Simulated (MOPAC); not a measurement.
# Run report: GeHSCl₃, frequency calculation

- system: GeHSCl₃, SMILES [SH][Ge]([Cl])([Cl])[Cl]
- method: PM3, closed shell (MOPAC 23.2.5)

The geometry was optimised with PM3.

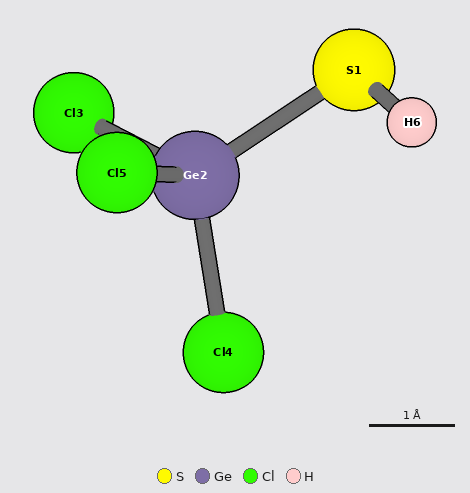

**Figure 1.** The input geometry (ball-and-stick view, seen at a tilt; atoms are numbered from 1 in the order of the input). Sticks mark near contacts.

## Key numbers

```tsv
quantity	value
outcome	converged
heat of formation	−100.72 kcal/mol
basis functions	21
zero-point energy	0.009638 hartree
wavenumbers, lowest and highest	82 and 1702 cm⁻¹
hardware	1 thread of Arm Neoverse V2, 128 GiB of memory available, shared host
peak memory	0.071 GiB
```

MOPAC's energies along a path are heats of formation.

## The input (cl3gehs.mop)
```
SINGLET FORCE CHARGE=0 THERMO(298,398,100) PM3 AUX(PRECISION=6) THREADS=1
frequencies of Cl3GeHS
[SH][Ge]([Cl])([Cl])[Cl]
S     -1.122874 1     0.651994 1     1.407931 1
Ge     0.324427 1    -0.253123 1    -0.084274 1
Cl     1.756952 1    -1.475382 1     0.969244 1
Cl    -0.646602 1    -1.496822 1    -1.573826 1
Cl     1.423196 1     1.232493 1    -1.221879 1
H     -1.857931 1     1.320041 1     0.558271 1
```

Launch command:
```bash
mopac cl3gehs.mop
```

## The program's output
```
MOPAC v23.2.5
PM3 CALCULATION RESULTS

 *  PM3        - The PM3 Hamiltonian to be used
 *  SINGLET    - SPIN STATE DEFINED AS A SINGLET
 *
 *
 *
 *                 CHARGE ON SYSTEM = 0
 *
 *
 *
 *  FORCE      - FORCE CALCULATION SPECIFIED
 *  THREADS=1  - MULTI-THREADING NOT USED
 *  AUX        - OUTPUT AUXILIARY INFORMATION
 *  THERMO     - THERMODYNAMIC QUANTITIES TO BE CALCULATED
SINGLET FORCE CHARGE=0 THERMO(298,398,100) PM3 AUX(PRECISION=6) THREADS=1
 frequencies of Cl3GeHS
 [SH][Ge]([Cl])([Cl])[Cl]
   ATOM   CHEMICAL          X               Y               Z
  NUMBER   SYMBOL      (ANGSTROMS)     (ANGSTROMS)     (ANGSTROMS)

     1       S         -1.12287400  *   0.65199400  *   1.40793100  *
     2      Ge          0.32442700  *  -0.25312300  *  -0.08427400  *
     3      Cl          1.75695200  *  -1.47538200  *   0.96924400  *
     4      Cl         -0.64660200  *  -1.49682200  *  -1.57382600  *
     5      Cl          1.42319600  *   1.23249300  *  -1.22187900  *
     6       H         -1.85793100  *   1.32004100  *   0.55827100  *

          CARTESIAN COORDINATES

    NO.       ATOM           X           Y           Z

     1         S         -1.1229      0.6520      1.4079
     2        Ge          0.3244     -0.2531     -0.0843
     3        Cl          1.7570     -1.4754      0.9692
     4        Cl         -0.6466     -1.4968     -1.5738
     5        Cl          1.4232      1.2325     -1.2219
     6         H         -1.8579      1.3200      0.5583

           Empirical Formula: H S Ge Cl3  =     6 atoms

      MOLECULAR POINT GROUP   :   Cs

 SINGLET STATE CALCULATION

      RHF CALCULATION, NO. OF DOUBLY OCCUPIED LEVELS = 16

          HEAT OF FORMATION =    -100.718010 KCALS/MOLE

          CARTESIAN COORDINATE DERIVATIVES

   NUMBER  ATOM         X            Y            Z

     1       S      0.000414     0.003163     0.001119
     2      Ge     -0.000008     0.000040     0.000291
     3      Cl      0.000059    -0.000076    -0.000270
     4      Cl     -0.000649     0.000249     0.000136
     5      Cl      0.000598    -0.000176    -0.000804
     6       H     -0.000414    -0.003201    -0.000472

 DIPOLE           X         Y         Z       TOTAL
 POINT-CHG.    -1.232     0.283    -0.000     1.264
 HYBRID         0.180    -1.356    -0.001     1.368
 SUM           -1.052    -1.073    -0.001     1.503

          GRADIENT NORM =   0.00488

          MOLECULAR WEIGHT =  212.02

          ROTATIONAL CONSTANTS IN CM(-1)

          A =    0.03932369   B =    0.03726311   C =    0.03659022

           PRINCIPAL MOMENTS OF INERTIA IN UNITS OF 10**(-40)*GRAM-CM**2

          A =      711.8547   B =      751.2188   C =      765.0336

          ORIENTATION OF MOLECULE IN FORCE CALCULATION

    NO.       ATOM         X         Y         Z

     1          S      -2.3180    0.0014   -0.0000
     2         Ge      -0.0507    0.0014   -0.0000
     3         Cl       0.6583    2.0394   -0.0000
     4         Cl       0.8063   -1.0034    1.7217
     5         Cl       0.8063   -1.0035   -1.7217
     6          H      -2.4947   -1.2937   -0.0008

    FIRST DERIVATIVES WILL BE USED IN THE CALCULATION OF SECOND DERIVATIVES

          ESTIMATED TIME TO COMPLETE CALCULATION =        0.28 SECONDS

    FOR POINT-GROUP Cs   THERE ARE   2 UNIQUE SYMMETRY FUNCTIONS.

 STEP:   1 TIME =     0.00 SECS, INTEGRAL =      0.00 TIME LEFT: 172799.99
 STEP:   2 TIME =     0.00 SECS, INTEGRAL =      0.01 TIME LEFT: 172799.98
 STEP:   3 TIME =     0.00 SECS, INTEGRAL =      0.01 TIME LEFT: 172799.98
 STEP:   4 TIME =     0.00 SECS, INTEGRAL =      0.02 TIME LEFT: 172799.98
 STEP:   5 TIME =     0.00 SECS, INTEGRAL =      0.02 TIME LEFT: 172799.97
 STEP:   6 TIME =     0.00 SECS, INTEGRAL =      0.02 TIME LEFT: 172799.97
 STEP:   7 TIME =     0.00 SECS, INTEGRAL =      0.03 TIME LEFT: 172799.96
 STEP:   8 TIME =     0.00 SECS, INTEGRAL =      0.03 TIME LEFT: 172799.96
 STEP:   9 TIME =     0.00 SECS, INTEGRAL =      0.03 TIME LEFT: 172799.96
 STEP:  10 TIME =     0.00 SECS, INTEGRAL =      0.03 TIME LEFT: 172799.96
 STEP:  11 TIME =     0.00 SECS, INTEGRAL =      0.03 TIME LEFT: 172799.96
 STEP:  12 TIME =     0.00 SECS, INTEGRAL =      0.03 TIME LEFT: 172799.96
 STEP:  13                       INTEGRAL =      0.03 TIME LEFT: 172799.96
 STEP:  14                       INTEGRAL =      0.03 TIME LEFT: 172799.96
 STEP:  15                       INTEGRAL =      0.03 TIME LEFT: 172799.96
 STEP:  16 TIME =     0.00 SECS, INTEGRAL =      0.03 TIME LEFT: 172799.96
 STEP:  17 TIME =     0.00 SECS, INTEGRAL =      0.04 TIME LEFT: 172799.96
 STEP:  18 TIME =     0.00 SECS, INTEGRAL =      0.04 TIME LEFT: 172799.95

(To convert to Hartree/Bohr^2, multiply by (10^(-21) x N x a0^2)/(4.184 x 627.51) =  0.0642)

           FORCE MATRIX IN MILLIDYNES/ANGSTROM

                  S  1      Ge  2      Cl  3      Cl  4      Cl  5       H  6
 ------------------------------------------------------------------------------
     S    1   2.516972
    Ge    2   1.062410   2.626552
    Cl    3   0.169240   0.909246   1.236262
    Cl    4   0.204411   0.894274   0.157556   1.215456
    Cl    5   0.204595   0.894092   0.157828   0.168292   1.215456
     H    6   1.684689   0.198779   0.051412   0.014580   0.014605   1.693620

          HEAT OF FORMATION =    -100.718010 KCALS/MOLE

          ZERO POINT ENERGY       6.048 KCAL/MOL

           NORMAL COORDINATE ANALYSIS (Total motion = 1 Angstrom)

   Root No.       1         2         3         4         5         6         7         8

                 1 A"      1 A'      2 A"      2 A'      3 A"      3 A'      4 A"      4 A'

                  82.5      96.3     115.6     118.6     124.0     126.2     276.5     277.3

           1   -0.0000   -0.0145    0.0000   -0.0174    0.0000    0.1279   -0.0000   -0.1107
           2   -0.0000   -0.1804    0.0000   -0.1638    0.0000   -0.0246    0.0000    0.0000
           3    0.0542   -0.0000   -0.0768   -0.0001   -0.1658   -0.0000    0.0151    0.0000
           4   -0.0000   -0.0046   -0.0000   -0.0116   -0.0000    0.1529   -0.0000   -0.0792
           5   -0.0000   -0.0006   -0.0000    0.1308   -0.0001    0.0192   -0.0001   -0.0059
           6    0.0037    0.0000    0.0013    0.0001    0.1335    0.0000    0.2319   -0.0000
           7    0.0000    0.1854   -0.0000    0.0929   -0.0000   -0.1340    0.0000    0.0786
           8    0.0000   -0.0699   -0.0000    0.0723    0.0001    0.1136   -0.0000    0.2291
           9   -0.0832   -0.0000    0.0496    0.0000   -0.1466   -0.0000    0.0121    0.0000
          10   -0.0615   -0.0835    0.0389   -0.0298    0.0826   -0.1496   -0.1336    0.0932
          11   -0.0587    0.1200    0.0225   -0.0931   -0.0928   -0.0649    0.1531   -0.1085
          12    0.0035    0.1107   -0.0025   -0.1073    0.0159    0.0980   -0.2516    0.1865
          13    0.0615   -0.0835   -0.0389   -0.0298   -0.0826   -0.1496    0.1336    0.0932
          14    0.0587    0.1201   -0.0225   -0.0932    0.0928   -0.0649   -0.1529   -0.1085
          15    0.0036   -0.1106   -0.0025    0.1072    0.0160   -0.0980   -0.2517   -0.1865
          16   -0.0001    0.1431   -0.0001    0.2182    0.0000    0.1569   -0.0000   -0.0976
          17   -0.0003   -0.2044   -0.0003   -0.1999    0.0001   -0.0284    0.0000   -0.0016
          18    0.6888   -0.0000    0.7824   -0.0001   -0.3036    0.0001    0.0941    0.0001

   Root No.       9        10        11        12

                 5 A'      6 A'      7 A'      8 A'

                 281.9     313.6     715.7    1702.1

           1    0.0072    0.4174   -0.0250   -0.0038
           2   -0.0193   -0.0024    0.0257   -0.0301
           3    0.0000    0.0000    0.0000   -0.0000
           4    0.0103   -0.1853   -0.0015   -0.0003
           5   -0.2167   -0.0007   -0.0089    0.0000
           6   -0.0001   -0.0000   -0.0000   -0.0000
           7    0.1184    0.0033   -0.0040    0.0001
           8    0.3184    0.0211   -0.0019    0.0000
           9    0.0001    0.0000   -0.0000   -0.0000
          10   -0.0720   -0.0054    0.0015   -0.0001
          11    0.0715   -0.0086    0.0001   -0.0000
          12   -0.1440    0.0180    0.0007   -0.0000
          13   -0.0720   -0.0054    0.0015   -0.0001
          14    0.0714   -0.0086    0.0001   -0.0000
          15    0.1441   -0.0180   -0.0007    0.0000
          16   -0.0698    0.3345    0.9402    0.1430
          17   -0.0091   -0.0047   -0.1178    0.9584
          18    0.0000    0.0000    0.0001    0.0004

           MASS-WEIGHTED COORDINATE ANALYSIS (NORMAL COORDINATES)

   Root No.       1         2         3         4         5         6         7         8

                 1 A"      1 A'      2 A"      2 A'      3 A"      3 A'      4 A"      4 A'

                  82.5      96.3     115.6     118.6     124.0     126.2     276.5     277.3

           1   -0.0000   -0.0371    0.0000   -0.0481    0.0000    0.2968   -0.0000   -0.2394
           2   -0.0000   -0.4620    0.0001   -0.4527    0.0001   -0.0571    0.0001    0.0001
           3    0.2657   -0.0001   -0.4269   -0.0002   -0.4612   -0.0000    0.0254    0.0000
           4   -0.0000   -0.0176   -0.0000   -0.0484   -0.0001    0.5339   -0.0001   -0.2576
           5   -0.0000   -0.0023   -0.0000    0.5441   -0.0002    0.0670   -0.0002   -0.0191
           6    0.0272    0.0000    0.0106    0.0002    0.5587    0.0001    0.5867   -0.0000
           7    0.0001    0.4991   -0.0001    0.2702   -0.0000   -0.3270    0.0001    0.1787
           8    0.0002   -0.1882   -0.0001    0.2103    0.0002    0.2772   -0.0000    0.5209
           9   -0.4293   -0.0001    0.2901    0.0001   -0.4290   -0.0000    0.0215    0.0000
          10   -0.3173   -0.2248    0.2275   -0.0865    0.2416   -0.3650   -0.2363    0.2119
          11   -0.3028    0.3231    0.1314   -0.2707   -0.2716   -0.1584    0.2707   -0.2468
          12    0.0182    0.2979   -0.0146   -0.3119    0.0466    0.2391   -0.4448    0.4241
          13    0.3173   -0.2249   -0.2274   -0.0866   -0.2416   -0.3650    0.2363    0.2119
          14    0.3028    0.3233   -0.1314   -0.2710    0.2716   -0.1584   -0.2704   -0.2468
          15    0.0185   -0.2978   -0.0148    0.3117    0.0467   -0.2392   -0.4450   -0.4240
          16   -0.0001    0.0650   -0.0001    0.1069    0.0000    0.0645   -0.0000   -0.0374
          17   -0.0002   -0.0928   -0.0003   -0.0980    0.0000   -0.0117    0.0000   -0.0006
          18    0.5991   -0.0000    0.7714   -0.0000   -0.1498    0.0000    0.0281    0.0000

   Root No.       9        10        11        12

                 5 A'      6 A'      7 A'      8 A'

                 281.9     313.6     715.7    1702.1

           1    0.0131    0.8234   -0.1450   -0.0216
           2   -0.0351   -0.0047    0.1489   -0.1726
           3    0.0000    0.0001    0.0000   -0.0001
           4    0.0281   -0.5501   -0.0131   -0.0028
           5   -0.5919   -0.0022   -0.0774    0.0000
           6   -0.0002   -0.0001   -0.0000   -0.0000
           7    0.2260    0.0069   -0.0241    0.0008
           8    0.6079    0.0438   -0.0116    0.0003
           9    0.0003    0.0000   -0.0000   -0.0000
          10   -0.1374   -0.0113    0.0089   -0.0004
          11    0.1366   -0.0179    0.0006   -0.0002
          12   -0.2750    0.0374    0.0040   -0.0001
          13   -0.1375   -0.0112    0.0089   -0.0004
          14    0.1363   -0.0179    0.0006   -0.0002
          15    0.2750   -0.0373   -0.0040    0.0001
          16   -0.0225    0.1170    0.9670    0.1453
          17   -0.0029   -0.0016   -0.1211    0.9740
          18    0.0000    0.0000    0.0001    0.0004

          DESCRIPTION OF VIBRATIONS

 VIBRATION          1    1A"         ATOM PAIR     ENERGY CONTRIBUTION    RADIAL
 FREQUENCY            82.48         S 1 -- H 6         +49.9% ( 72.9%)      0.0%
 TRANSITION DIPOLE   0.4870         Ge2 -- Cl4         +14.7% ( 39.6%)      0.0%
 TRAVEL (Ang.)       0.4451         Ge2 -- Cl5         +14.7% ( 39.6%)      0.0%
 REDUCED MASS        4.1274         Ge2 -- Cl3         +14.7% ( 39.5%)      0.0%
 EFFECTIVE MASS     27.9000
 FORCE CONSTANT      0.0165

 VIBRATION          2    1A'         ATOM PAIR     ENERGY CONTRIBUTION    RADIAL
 FREQUENCY            96.34         S 1 -- Ge2         +79.2% (153.8%)      0.2%
 TRANSITION DIPOLE   0.2661         Ge2 -- Cl3          +6.3% ( 43.3%)      0.0%
 TRAVEL (Ang.)       0.2859         Ge2 -- Cl5          +4.9% ( 38.2%)      0.0%
 REDUCED MASS        8.5627         Ge2 -- Cl4          +4.9% ( 38.2%)      0.0%
 EFFECTIVE MASS     85.0888
 FORCE CONSTANT      0.0468

 VIBRATION          3    2A"         ATOM PAIR     ENERGY CONTRIBUTION    RADIAL
 FREQUENCY           115.65         S 1 -- H 6         +79.0% ( 82.3%)      0.0%
 TRANSITION DIPOLE   0.6042         S 1 -- Ge2         +10.2% ( 29.6%)      0.0%
 TRAVEL (Ang.)       0.5382         Ge2 -- Cl3          +3.8% ( 18.0%)      0.0%
 REDUCED MASS        2.0129         Ge2 -- Cl4          +3.5% ( 17.3%)      0.1%
 EFFECTIVE MASS     11.6878
 FORCE CONSTANT      0.0159

 VIBRATION          4    2A'         ATOM PAIR     ENERGY CONTRIBUTION    RADIAL
 FREQUENCY           118.56         S 1 -- Ge2         +52.0% (158.1%)      0.0%
 TRANSITION DIPOLE   1.1936         Ge2 -- Cl4         +16.5% ( 89.1%)      1.7%
 TRAVEL (Ang.)       0.2319         Ge2 -- Cl5         +16.5% ( 89.1%)      1.7%
 REDUCED MASS       10.5744         Ge2 -- Cl3         +10.9% ( 72.4%)     20.8%
 EFFECTIVE MASS     91.3072
 FORCE CONSTANT      0.0876

 VIBRATION          5    3A"         ATOM PAIR     ENERGY CONTRIBUTION    RADIAL
 FREQUENCY           124.04         S 1 -- Ge2         +30.4% ( 90.2%)      0.0%
 TRANSITION DIPOLE   1.0788         Ge2 -- Cl3         +29.2% ( 88.4%)      0.0%
 TRAVEL (Ang.)       0.2222         Ge2 -- Cl4         +18.6% ( 70.6%)      8.7%
 REDUCED MASS       11.0052         Ge2 -- Cl5         +18.6% ( 70.6%)      8.7%
 EFFECTIVE MASS     47.3955
 FORCE CONSTANT      0.0998

 VIBRATION          6    3A'         ATOM PAIR     ENERGY CONTRIBUTION    RADIAL
 FREQUENCY           126.17         Ge2 -- Cl5         +24.5% ( 91.3%)      0.4%
 TRANSITION DIPOLE   1.6054         Ge2 -- Cl4         +24.5% ( 91.3%)      0.4%
 TRAVEL (Ang.)       0.2220         Ge2 -- Cl3         +23.3% ( 89.0%)      0.9%
 REDUCED MASS       10.8438         S 1 -- Ge2         +14.9% ( 71.2%)     78.5%
 EFFECTIVE MASS     52.8855         S 1 -- H 6         +12.8% ( 65.9%)      0.3%
 FORCE CONSTANT      0.1017

 VIBRATION          7    4A"         ATOM PAIR     ENERGY CONTRIBUTION    RADIAL
 FREQUENCY           276.52         Ge2 -- Cl4         +40.5% ( 76.9%)     90.2%
 TRANSITION DIPOLE   2.4143         Ge2 -- Cl5         +40.5% ( 76.9%)     90.1%
 TRAVEL (Ang.)       0.1228         Ge2 -- Cl3          +9.5% ( 37.3%)      0.0%
 REDUCED MASS       16.1793         S 1 -- Ge2          +9.5% ( 37.3%)      0.0%
 EFFECTIVE MASS     46.8472
 FORCE CONSTANT      0.7289

 VIBRATION          8    4A'         ATOM PAIR     ENERGY CONTRIBUTION    RADIAL
 FREQUENCY           277.30         Ge2 -- Cl3         +31.7% ( 55.9%)     88.6%
 TRANSITION DIPOLE   0.7734         Ge2 -- Cl5         +29.2% ( 53.7%)     87.0%
 TRAVEL (Ang.)       0.1602         Ge2 -- Cl4         +29.2% ( 53.7%)     87.1%
 REDUCED MASS        9.4748         S 1 -- H 6          +5.7% ( 23.8%)      1.7%
 EFFECTIVE MASS     37.7568
 FORCE CONSTANT      0.4293

 VIBRATION          9    5A'         ATOM PAIR     ENERGY CONTRIBUTION    RADIAL
 FREQUENCY           281.92         Ge2 -- Cl3         +48.7% ( 85.6%)     97.1%
 TRANSITION DIPOLE   1.9768         Ge2 -- Cl4         +20.4% ( 55.5%)     60.8%
 TRAVEL (Ang.)       0.1218         Ge2 -- Cl5         +20.4% ( 55.5%)     60.9%
 REDUCED MASS       16.1320         S 1 -- Ge2         +10.1% ( 39.0%)      0.1%
 EFFECTIVE MASS     47.4306
 FORCE CONSTANT      0.7554

 VIBRATION         10    6A'         ATOM PAIR     ENERGY CONTRIBUTION    RADIAL
 FREQUENCY           313.62         S 1 -- Ge2         +53.5% (101.9%)    100.0%
 TRANSITION DIPOLE   1.7222         S 1 -- H 6         +26.9% ( 72.2%)      1.7%
 TRAVEL (Ang.)       0.1003         Ge2 -- Cl3          +6.6% ( 35.8%)     16.4%
 REDUCED MASS       21.3876         Ge2 -- Cl5          +6.5% ( 35.5%)     21.3%
 EFFECTIVE MASS     43.5398
 FORCE CONSTANT      1.2394

 VIBRATION         11    7A'         ATOM PAIR     ENERGY CONTRIBUTION    RADIAL
 FREQUENCY           715.69         S 1 -- H 6         +99.0% ( 99.3%)      1.0%
 TRANSITION DIPOLE   0.1926         S 1 -- Ge2          +0.9% (  9.3%)     25.4%
 TRAVEL (Ang.)       0.3114
 REDUCED MASS        0.9717
 EFFECTIVE MASS      1.7196
 FORCE CONSTANT      0.2932

 VIBRATION         12    8A'         ATOM PAIR     ENERGY CONTRIBUTION    RADIAL
 FREQUENCY          1702.10         S 1 -- H 6         +99.9% (100.0%)    100.0%
 TRANSITION DIPOLE   0.5993         S 1 -- Ge2          +0.1% (  3.3%)      1.2%
 TRAVEL (Ang.)       0.2014
 REDUCED MASS        0.9772
 EFFECTIVE MASS      1.3143
 FORCE CONSTANT      1.6680

      SYMMETRY NUMBER FOR POINT-GROUP Cs  =  1

          SYSTEM IS A GROUND STATE

 [SH][Ge]([Cl])([Cl])[Cl]
 frequencies of Cl3GeHS

          MOLECULE IS NOT LINEAR

          THERE ARE 12 GENUINE VIBRATIONS IN THIS SYSTEM
          THIS THERMODYNAMICS CALCULATION IS LIMITED TO
          MOLECULES WHICH HAVE NO INTERNAL ROTATIONS

                    CALCULATED THERMODYNAMIC PROPERTIES
                                          *
   TEMP. (K)   PARTITION FUNCTION   H.O.F.    ENTHALPY  HEAT CAPACITY ENTROPY
                                   KCAL/MOL   CAL/MOLE    CAL/K/MOL  CAL/K/MOL

 298.00  VIB.     0.6993D+03                  3853.4181    19.2599    25.9473
         ROT.     0.7215D+06                   888.2803     2.9808    29.7865
         INT.     0.5046D+09                  4741.6984    22.2407    55.7338
         TRA.     0.2985D+28                  1480.4672     4.9680    41.9558
         TOT.                     -100.718    6222.1656    27.2087    97.6896

 298.00  VIB.     0.6993D+03                  3853.4181    19.2599    25.9473
         ROT.     0.7215D+06                   888.2803     2.9808    29.7865
         INT.     0.5046D+09                  4741.6984    22.2407    55.7338
         TRA.     0.2985D+28                  1480.4672     4.9680    41.9558
         TOT.                     -100.718    6222.1656    27.2087    97.6896

 398.00  VIB.     0.5229D+04                  5839.1026    20.3632    31.6854
         ROT.     0.1114D+07                  1186.3609     2.9808    30.6490
         INT.     0.5823D+10                  7025.4636    23.3440    62.3344
         TRA.     0.4607D+28                  1977.2682     4.9680    43.3934
         TOT.                      -97.937    9002.7318    28.3120   105.7278

   *: NOTE: HEATS OF FORMATION ARE RELATIVE TO THE
            ELEMENTS IN THEIR STANDARD STATE AT 298K
              (=  Standard Enthalpy of Formation).

            Hvib:  Zero-point energy is not included.
                   frequencies of less than zero cm-1 are not included.
            Hrot = (3/2)RT
            Htra = (3/2)RT + pV = (5/2)RT

            Heat capacity is Cp, not Cv

           FORCE CONSTANT IN CARTESIAN COORDINATES (Millidynes/A)

    ATOM   CHEMICAL       X               Y               Z
   NUMBER   SYMBOL  FORCE CONSTANT  FORCE CONSTANT  FORCE CONSTANT

      1       S        1.599684        1.938897        0.118499
      2      Ge        1.693898        1.505067        1.331306
      3      Cl        0.248464        1.100266        0.110491
      4      Cl        0.297591        0.338018        0.799116
      5      Cl        0.297743        0.337362        0.799619
      6       H        0.321791        1.636592        0.006424

 *                    *
 * JOB ENDED NORMALLY *
 *                    *

 TOTAL JOB TIME:             0.07 SECONDS

 == MOPAC DONE ==
```

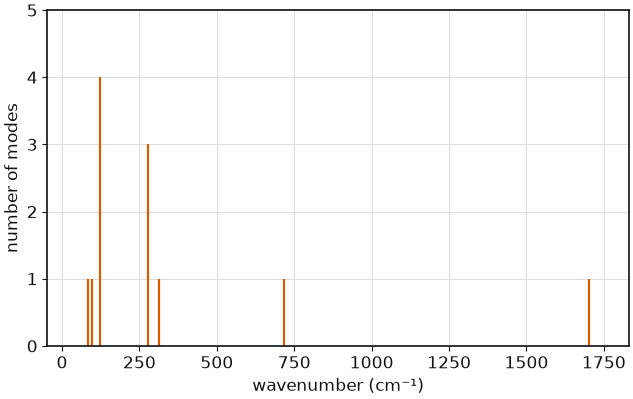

**Figure 2.** Harmonic vibrational wavenumbers from the force constants; neighbouring modes closer than 7 cm⁻¹ are counted in one stick. 12 modes from 82 to 1702 cm⁻¹, none imaginary.
